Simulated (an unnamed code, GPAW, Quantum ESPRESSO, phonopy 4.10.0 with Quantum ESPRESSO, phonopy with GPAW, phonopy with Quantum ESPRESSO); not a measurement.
**MgI2 (P-3m1): zone-centre modes from displaced atoms**

Is this structure of MgI2 (P-3m1) stable at the zone centre, and do the programs agree?

Method: DFT LDA, plane waves, GBRV ultrasoft pseudopotentials (first level), in Quantum ESPRESSO 7.5.

## (1) The structure

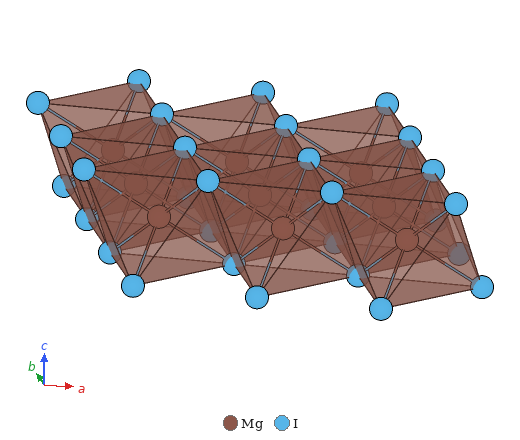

Start, viewed slightly off an axis; magnesium brown, iodine blue. 2×2×1 cells are drawn. Some periodic images of atoms are drawn too.

The cell holds 3 atoms: 1 Mg and 2 I. Cell: a = 4.150 Å, b = 4.150 Å, c = 20.000 Å, α = 90.0°, β = 90.0°, γ = 120.0°. Vacuum lies along c.

Structure file:

```cif
data_structure
_symmetry_space_group_name_H-M 'P 1'
_symmetry_Int_Tables_number 1
_cell_length_a 4.1500
_cell_length_b 4.1500
_cell_length_c 20.0000
_cell_angle_alpha 90.000
_cell_angle_beta 90.000
_cell_angle_gamma 120.000
_cell_volume 298.30
loop_
_atom_site_label
_atom_site_type_symbol
_atom_site_fract_x
_atom_site_fract_y
_atom_site_fract_z
_atom_site_occupancy
Mg1 Mg 0.00000 0.00000 0.50000 1
I2 I 0.33333 0.66667 0.58250 1
I3 I 0.66667 0.33333 0.41750 1
```

## (2) A probe with smearing

A cheap run with smearing and empty bands tells whether the crystal has a gap, which sets the smearing width and the k meshes later on.

This step: DFT LDA, scalar-relativistic, plane waves, PAW; PAW set soft_1 (unnamed code).

input.yaml reads:

```yaml
crystal:
  lattice:
    - [4.15, 0.0, 0.0]
    - [-2.075, 3.59401, 0.0]
    - [0.0, 0.0, 20.0]
  atoms:
    - { symbol: Mg, position: [0.0, 0.0, 0.5] }
    - { symbol: I, position: [0.333333, 0.666667, 0.5825] }
    - { symbol: I, position: [0.666667, 0.333333, 0.4175] }
kpoints:
  mp_grid: { grid: [6, 6, 1] }
hamiltonian:
  xc: lda
  pseudopotentials: { kind: paw, paw: { folder: soft_1 }, xc_functional: pbe }
scf:
  occupations: { method: gaussian, width: 0.1 }
output:
  forces: true
  stress: true
  eigenvalues: true
```

The run is started by

```console
dft run input.yaml --threads 2 --pin off --max-ram 5120MiB --backend cpu --events-out ev --progress --plain --runs-dir out
```

Numbers of over 12 decimals in the logs are rounded to 6 here.

Output:

```text
Warning: the atoms were moved onto the symmetric positions of the space group found under crystal.symmetry.tolerance 1.0e-5 (fractional; no operation is sought that the atoms, as they stand in a round, miss by more than twice it, and no atom is moved by as much as it), and the run uses the moved positions. Before a round's move an operation carried an atom to 4.15e-6 Å from where it should land, the largest such dist [...]
Engine: dft, aarch64-unknown-linux-gnu
Pseudopotentials: kind: paw
Pseudopotential: Mg, paw, valence charge 10, recommended cutoff 420 eV (normal), soft_1/Mg.paw
Pseudopotential: I, paw, valence charge 17, recommended cutoff 420 eV (normal), soft_1/I.paw
Functional definition: SPW92
  exchange = slater_x
  correlation = pw_c
Crystal: 3 atoms, lattice volume = 298.303 Å³
Basis set: ecut = 420 eV, 5725 PW (Γ)
Bands: 27, of which v1, the nominal top of the filled ones, is band 22 counted from 1 (21 counted from 0)
[...]
E_smearing   = -0.000000  (= −TS)
  E_closure    = 0.000000  (closes the sum)
  Σ components = -16616.576292   (vs F -16616.576292, Δ=0.00e0)
--- Forces (eV/Å), atoms counted from 1 ---
  atom   1  Mg     0.00000000     0.00000000     0.00000000
  atom   2  I      0.00000000    -0.00000000    -0.11232398
  atom   3  I      0.00000000     0.00000000     0.11232398
  max |Σ_I F_I| component: 1.39e-17 eV/Å
--- Stress (GPa, compression-positive) ---
       -0.460794       0.000000      -0.000000
        0.000000      -0.460794      -0.000000
       -0.000000      -0.000000      -0.198680
  P = ⅓ Tr σ = -0.3734 GPa (-3.734 kbar)
--- Band table (eV; the first three rows and the last of 7) ---
  k-point 0: bands = [... 18 lower, -3.0527, -3.0527, -2.7599, -2.7599, 1.1757, 2.0022, 3.4346, 3.4672, ... 1 higher]
  k-point 1: bands = [... 18 lower, -3.5607, -3.3544, -3.2487, -2.8406, 1.8724, 2.6274, 3.3833, 3.4784, ... 1 higher]
  k-point 2: bands = [... 18 lower, -4.2705, -3.7869, -3.2979, -3.0828, 1.2299, 2.6504, 3.2378, 4.2018, ... 1 higher]
  k-point 6: bands = [... 18 lower, -5.2481, -4.7067, -3.5018, -3.5018, 1.6622, 3.7143, 3.7143, 5.1438, ... 1 higher]
[key lines of the parts left out:]
SCF converged after 7 iterations
Free energy (F): -16616.576292 eV
Fermi energy:    -0.986438 eV
```

It took 1.8 s on 2 threads of Arm Neoverse V1, shared host; peak memory 0.43 GiB.

Numbers from this step:

- gap on the k-mesh: 3.548 eV
- area per atom: 4.972 Å²

A gap of 3.5 eV opens on this mesh, so the crystal is taken as an insulator.

## (3) The level's own cell, Quantum ESPRESSO LDA

A level has its own equilibrium cell, which is sought here; levels that aren't relaxed below take the first one's cell. Plane waves with GBRV ultrasoft potentials: the basis doesn't move with the atoms and converges with the cutoff.

This step: DFT LDA, plane waves, GBRV ultrasoft pseudopotentials (Quantum ESPRESSO 7.5).

relax.py reads:

```python
import os
import numpy as np
from ase.io import read, write
from ase.calculators.espresso import Espresso, EspressoProfile
from ase.constraints import FixSymmetry
from ase.optimize import BFGS
from ase.filters import FrechetCellFilter

def calculator(label):
    return Espresso(profile=EspressoProfile(command='mpirun -n 2 pw.x -nk 2', pseudo_dir=os.path.abspath('pseudo')), directory=label,
                    pseudopotentials={'Mg': 'Mg.upf', 'I': 'I.upf'}, kpts=(6, 6, 1),
                    input_data=dict(ecutwfc=61.0, ecutrho=366.0, occupations='smearing', smearing='gaussian', degauss=0.002, conv_thr=1e-10,
                                    mixing_beta=0.7, electron_maxstep=200, tprnfor=True, tstress=True))

atoms = read('POSCAR')
atoms.set_constraint(FixSymmetry(atoms, symprec=1e-3))
atoms.calc = calculator('relax')
opt = BFGS(FrechetCellFilter(atoms, mask=[1, 1, 0, 0, 0, 1]), trajectory='relax.traj')
if not opt.run(fmax=0.002, steps=80):
    raise RuntimeError('relaxation not converged')
print('cell', atoms.cell.cellpar().round(4), 'volume per atom', round(atoms.get_volume() / len(atoms), 4))
```

POSCAR reads:

```
Mg I 
 1.0000000000000000
     4.1500000000000004    0.0000000000000000    0.0000000000000000
    -2.0750000000000002    3.5940099999999999    0.0000000000000000
     0.0000000000000000    0.0000000000000000   20.0000000000000000
 Mg  I  
   1   2
Direct
  0.0000000000000000  0.0000000000000000  0.5000000000000000
  0.3333330000000000  0.6666670000000000  0.5825000000000000
  0.6666670000000000  0.3333329999999999  0.4175000000000000
```

The run is started by

```console
python relax.py
```

Output:

```text
[banners, grids, parts of the stress and lines that vanish by symmetry left out]
[clock times left out]
Step          Energy          fmax
BFGS:    0    -3465.047438        0.286944
BFGS:    1    -3465.049958        0.262398
BFGS:    2    -3465.061089        0.082898
BFGS:    3    -3465.061276        0.071838
[...]
BFGS:    7    -3465.063110        0.003500
BFGS:    8    -3465.063120        0.000310
cell [  4.071   4.071  20.     90.     90.    120.   ] volume per atom 95.6849
```

The steps of the relaxation:

```csv
step,energy less that of the first step (eV),largest force (eV/Å),volume (Å³)
1,0.0000,0.1090,298.30
2,-0.0025,0.0914,297.49
3,-0.0137,0.0829,289.72
4,-0.0138,0.0718,289.91
5,-0.0147,0.0300,289.84
6,-0.0154,0.0017,288.85
7,-0.0156,0.0100,287.57
8,-0.0157,0.0035,287.10
9,-0.0157,0.0003,287.05
```

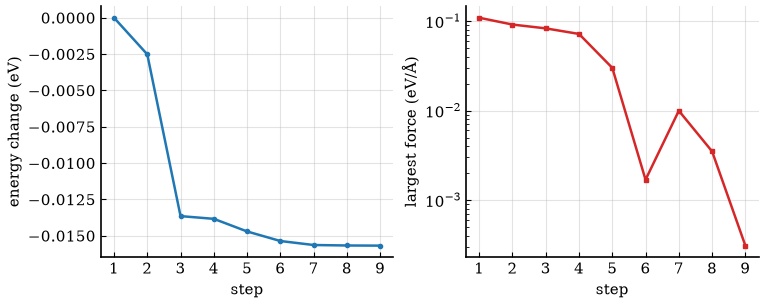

Energy and largest force along the relaxation.

```csv
cell as run,before,after,change
a (Å),4.150,4.071,-1.9 %
b (Å),4.150,4.071,-1.9 %
```

The relaxed structure:

```xyz
3
Lattice="4.0710 0.0000 0.0000 -2.0355 3.5256 0.0000 0.0000 0.0000 20.0000" Properties=species:S:1:pos:R:3
Mg    0.0000    0.0000   10.0000
I     0.0000    2.3504   11.6572
I     2.0355    1.1752    8.3428
```

Worked out from the results:

```yaml
area_per_atom: 4.784 Å²
```

The cutoff is raised for this step, since the stress converges more slowly than the forces and a low one would shrink the cell.

## (4) Forces on displaced atoms, Quantum ESPRESSO LDA (own cell)

At the zone centre all cells move alike, so single atoms of the unit cell are moved, by 0.02 Å along the few directions that symmetry leaves unlike. In this tall cell the chosen directions point almost along c, so the in-plane shifts are only some thousandths of an Å and the in-plane and shear modes carry more noise.

forces.py reads:

```python
import os
import numpy as np
from ase.io import read, write
from ase.calculators.espresso import Espresso, EspressoProfile
from glob import glob

def calculator(label):
    return Espresso(profile=EspressoProfile(command='mpirun -n 2 pw.x -nk 2', pseudo_dir=os.path.abspath('pseudo')), directory=label,
                    pseudopotentials={'Mg': 'Mg.upf', 'I': 'I.upf'}, kpts=(6, 6, 1),
                    input_data=dict(ecutwfc=45.0, ecutrho=270.0, occupations='smearing', smearing='gaussian', degauss=0.002, conv_thr=1e-10,
                                    mixing_beta=0.7, electron_maxstep=200, tprnfor=True, tstress=False))

forces = []
for name in sorted(glob('POSCAR-*')):
    atoms = read(name, format='vasp')
    atoms.calc = calculator(name.replace('POSCAR', 'disp'))
    forces.append(atoms.get_forces())
    print(name, 'energy', round(atoms.get_potential_energy(), 6), 'eV  largest force', round(float(abs(forces[-1]).max()), 5), 'eV/A', flush=True)
np.save('forces.npy', np.array(forces))
```

POSCAR reads:

```
Mg I 
 1.0000000000000000
     4.0710087270041369    0.0000000000000000    0.0000000000000000
    -2.0355043885020687    3.5255969621799750    0.0000000000000000
     0.0000000000000000    0.0000000000000000   20.0000000000000000
 Mg  I  
   1   2
Direct
  0.0000000000000000  0.0000000000000000  0.5000000000000000
  0.3333333333333333  0.6666666666666665  0.5828578000000001
  0.6666666666666666  0.3333333333333333  0.4171422000000000
```

displace.py reads:

```python
import phonopy
from phonopy.interface.calculator import read_crystal_structure, write_supercells_with_displacements

cell, info = read_crystal_structure('POSCAR', interface_mode='vasp')
ph = phonopy.Phonopy(cell, supercell_matrix=[1, 1, 1], primitive_matrix='P')
ph.generate_displacements(distance=0.02)
write_supercells_with_displacements('vasp', ph.supercell, ph.supercells_with_displacements)
ph.save('phonopy_disp.yaml')
print(len(ph.supercells_with_displacements), 'displaced supercells of', len(ph.supercell), 'atoms')
```

The run is started by

```console
python displace.py
python forces.py
```

Output:

```text
POSCAR-001 energy -3465.058798 eV  largest force 0.13851 eV/A
POSCAR-002 energy -3465.059278 eV  largest force 0.08596 eV/A
POSCAR-003 energy -3465.059289 eV  largest force 0.08706 eV/A
```

The largest force components lie between 0.086 and 0.14 eV/Å. The forces are taken at 45 Ry, well under the cutoff of the relaxation, so they carry a larger basis error.

## (5) Force constants by phonopy, Quantum ESPRESSO LDA (own cell)

Forces over shifts give the constants, symmetry fills in the rest, and the drift of the forces is removed so that the acoustic modes vanish at Γ.

phonons.py reads:

```python
import numpy as np
import phonopy

ph = phonopy.load('phonopy_disp.yaml', produce_fc=False, is_nac=False)
f = np.load('forces.npy')
ph.forces = f - f.mean(axis=1, keepdims=True)
ph.produce_force_constants()
ph.symmetrize_force_constants()
ph.run_qpoints([[0, 0, 0]])
print('THz', np.round(ph.qpoints.frequencies[0], 3))
ph.set_irreps([0, 0, 0], degeneracy_tolerance=0.05)
ph.show_irreps()
```

The run is started by

```console
python phonons.py
```

Output:

```text
THz [-0.     0.     0.     1.946  1.946  3.192  5.58   5.58   8.826]

-------------------------------
  Irreducible representations
-------------------------------
q-point: [0. 0. 0.]
Point group: -3m
Point group at q-point: -3m

Original rotation matrices:

     1         2         3         4         5         6
 --------  --------  --------  --------  --------  --------
  1  0  0  -1  0  0   0 -1  0   0  1  0  -1  1  0   1 -1  0
  0  1  0   0 -1  0   1 -1  0  -1  1  0  -1  0  0   1  0  0
  0  0  1   0  0 -1   0  0  1   0  0 -1   0  0  1   0  0 -1

     7         8         9        10        11        12
 --------  --------  --------  --------  --------  --------
  0  1  0   0 -1  0   1 -1  0  -1  1  0  -1  0  0   1  0  0
  1  0  0  -1  0  0   0 -1  0   0  1  0  -1  1  0   1 -1  0
  0  0 -1   0  0  1   0  0 -1   0  0  1   0  0 -1   0  0  1

Transformation matrix:

 1.000  0.000  0.000
 0.000  1.000  0.000
 0.000  0.000  1.000

Rotation matrices after transformation matrix:

     E         i        C3        S6        C3        S6
 --------  --------  --------  --------  --------  --------
  1  0  0  -1  0  0   0 -1  0   0  1  0  -1  1  0   1 -1  0
  0  1  0   0 -1  0   1 -1  0  -1  1  0  -1  0  0   1  0  0
  0  0  1   0  0 -1   0  0  1   0  0 -1   0  0  1   0  0 -1

    C2'       sgd       C2'       sgd       C2'       sgd
 --------  --------  --------  --------  --------  --------
  0  1  0   0 -1  0   1 -1  0  -1  1  0  -1  0  0   1  0  0
  1  0  0  -1  0  0   0 -1  0   0  1  0  -1  1  0   1 -1  0
  0  0 -1   0  0  1   0  0 -1   0  0  1   0  0 -1   0  0  1

Character table:

  1 (  -0.000): Not found. Try adjusting tolerance value in IRREPS.
    ( 3,   0.0) ( 3, 180.0) ( 0,   0.0) ( 0,   0.0) ( 0,   0.0) ( 0,   0.0)
    ( 1, 180.0) ( 1,   0.0) ( 1, 180.0) ( 1,   0.0) ( 1, 180.0) ( 1,   0.0)

  4 (   1.946): Eg
    ( 2,   0.0) ( 2,   0.0) ( 1, 180.0) ( 1, 180.0) ( 1, 180.0) ( 1, 180.0)
    ( 0,   0.0) ( 0,   0.0) ( 0,   0.0) ( 0,   0.0) ( 0,   0.0) ( 0,   0.0)

  6 (   3.192): A1g
    ( 1,   0.0) ( 1,   0.0) ( 1,   0.0) ( 1,   0.0) ( 1,   0.0) ( 1,   0.0)
    ( 1,   0.0) ( 1,   0.0) ( 1,   0.0) ( 1,   0.0) ( 1,   0.0) ( 1,   0.0)

  7 (   5.580): Eu
    ( 2,   0.0) ( 2, 180.0) ( 1, 180.0) ( 1,   0.0) ( 1, 180.0) ( 1,   0.0)
    ( 0,   0.0) ( 0,   0.0) ( 0,   0.0) ( 0,   0.0) ( 0,   0.0) ( 0,   0.0)

  9 (   8.826): A2u
    ( 1,   0.0) ( 1, 180.0) ( 1,   0.0) ( 1, 180.0) ( 1,   0.0) ( 1, 180.0)
    ( 1, 180.0) ( 1,   0.0) ( 1, 180.0) ( 1,   0.0) ( 1, 180.0) ( 1,   0.0)
```

Worked out from the results:

| Quantity | Value |
| --- | --- |
| highest optical zone-centre mode (no LO-TO term) | 294.4 cm⁻¹ |
| lowest optical zone-centre mode | 64.9 cm⁻¹ |

No LO-TO term; unit eigenvectors of the mass-weighted matrix. The modes at Γ (shares of kinetic energy by element, %):

```csv
mode,frequency (cm⁻¹),Mg %,I %
1,0.0,9,91
2,0.0,9,91
3,0.0,9,91
4,64.9,0,100
5,64.9,0,100
6,106.5,0,100
7,186.1,91,9
8,186.1,91,9
9,294.4,91,9
```

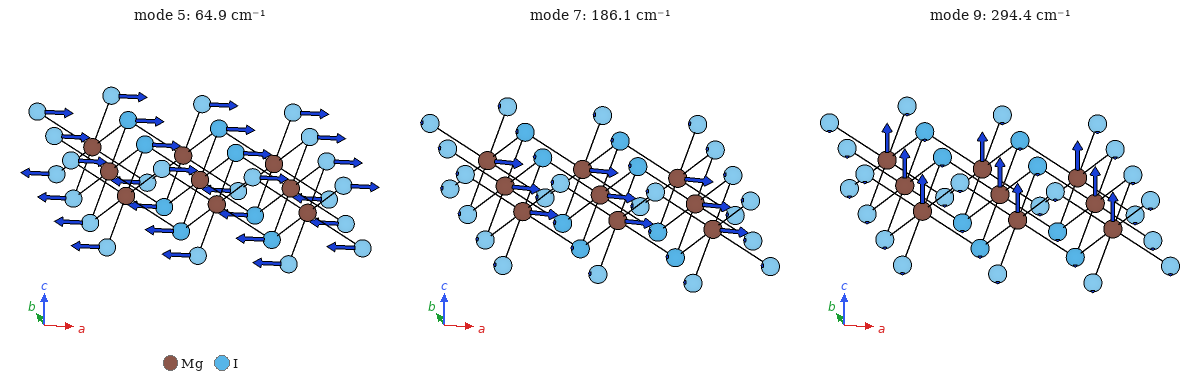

Displacement patterns of modes 5, 7 and 9 at Γ; arrows are exaggerated. 2×2×1 cells are drawn. Some periodic images of atoms are drawn too.

The lowest optical mode at Γ lies at 65 cm⁻¹.

## (6) Relaxing the cell, GPAW LDA

A level has its own equilibrium cell, which is sought here; levels that aren't relaxed below take the first one's cell. Plane waves don't move with the atoms and converge with the cutoff; the PAW setups add fixed atomic parts.

This step: DFT LDA, scalar-relativistic, plane waves, GPAW PAW setups (GPAW 26.7.0).

relax.py reads:

```python
import os
import numpy as np
from ase.io import read, write
from gpaw import GPAW, PW, FermiDirac
from ase.constraints import FixSymmetry
from ase.optimize import BFGS
from ase.filters import FrechetCellFilter

def calculator(label):
    return GPAW(mode=PW(850), xc='LDA', kpts={'size': (6, 6, 1), 'gamma': True}, occupations=FermiDirac(0.01),
                convergence={'forces': 1e-4, 'density': 1e-7}, maxiter=200, txt=label + '.txt')

atoms = read('POSCAR')
atoms.set_constraint(FixSymmetry(atoms, symprec=1e-3))
atoms.calc = calculator('relax')
opt = BFGS(FrechetCellFilter(atoms, mask=[1, 1, 0, 0, 0, 1]), trajectory='relax.traj')
if not opt.run(fmax=0.002, steps=80):
    raise RuntimeError('relaxation not converged')
print('cell', atoms.cell.cellpar().round(4), 'volume per atom', round(atoms.get_volume() / len(atoms), 4))
```

POSCAR is that of step 4.

The run is started by

```console
mpirun -n 2 gpaw python relax.py
```

Output:

```text
[clock times left out]
Step          Energy          fmax
BFGS:    0       -9.038211        0.011189
BFGS:    1       -9.038214        0.010178
BFGS:    2       -9.038231        0.003438
BFGS:    3       -9.038232        0.003405
BFGS:    4       -9.038235        0.001385
cell [  4.0742   4.0742  20.      90.      90.     120.    ] volume per atom 95.8356
cell [  4.0742   4.0742  20.      90.      90.     120.    ] volume per atom 95.8356
```

Little changed from the start: no atom moved by 0.005 Å and no cell edge by 0.1 %.

Numbers from this step:

```yaml
area_per_atom: 4.792 Å²
```

The cutoff is raised for this step, since the stress converges more slowly than the forces and a low one would shrink the cell.

## (7) Forces on displaced atoms, GPAW LDA (own cell)

In this tall cell the chosen directions point almost along c, so the in-plane shifts are only some thousandths of an Å and the in-plane and shear modes carry more noise.

forces.py reads:

```python
import os
import numpy as np
from ase.io import read, write
from gpaw import GPAW, PW, FermiDirac
from glob import glob
from ase.parallel import parprint, world

def calculator(label):
    return GPAW(mode=PW(650), xc='LDA', kpts={'size': (6, 6, 1), 'gamma': True}, occupations=FermiDirac(0.01),
                convergence={'forces': 1e-4, 'density': 1e-7}, maxiter=200, txt=label + '.txt')

forces = []
for name in sorted(glob('POSCAR-*')):
    atoms = read(name, format='vasp')
    atoms.calc = calculator(name.replace('POSCAR', 'disp'))
    forces.append(atoms.get_forces())
    parprint(name, 'energy', round(atoms.get_potential_energy(), 6), 'eV  largest force', round(float(abs(forces[-1]).max()), 5), 'eV/A', flush=True)
if world.rank == 0:
    np.save('forces.npy', np.array(forces))
```

POSCAR reads:

```
Mg I 
 1.0000000000000000
     4.0742123775909773    0.0000000000000000    0.0000000000000000
    -2.0371061887954887    3.5283714194067843    0.0000000000000000
     0.0000000000000000    0.0000000000000000   20.0000000000000000
 Mg  I  
   1   2
Direct
  0.0000000000000000  0.0000000000000000  0.5000000000000000
  0.3333333333333334  0.6666666666666667  0.5828392999999999
  0.6666666666666667  0.3333333333333334  0.4171607000000000
```

displace.py is that of step 4.

The run is started by

```console
python displace.py
mpirun -n 2 gpaw python forces.py
```

Output:

```text
POSCAR-001 energy -9.036285 eV  largest force 0.13846 eV/A
POSCAR-002 energy -9.036784 eV  largest force 0.08695 eV/A
POSCAR-003 energy -9.036822 eV  largest force 0.08605 eV/A
```

Numbers from this step:

- net force left over, by displaced cell: 1.00e-5, 0, 0 eV/Å

The largest force components lie between 0.086 and 0.14 eV/Å. The forces are taken at 650 eV, well under the cutoff of the relaxation, so they carry a larger basis error.

(Part 1 of 2 ends here.)

[Host names and launcher messages were left out of these logs when they were recorded.]

[Logs are printed without paths, hosts, clocks, repeated set-up lines and the standing remarks that a program may print on its own settings, such as how far it seeks lower states.]

[Hosts, paths, dates, database ids (printed as entryN), source tags and the programs' standing remarks are cut or masked in the printed files.]
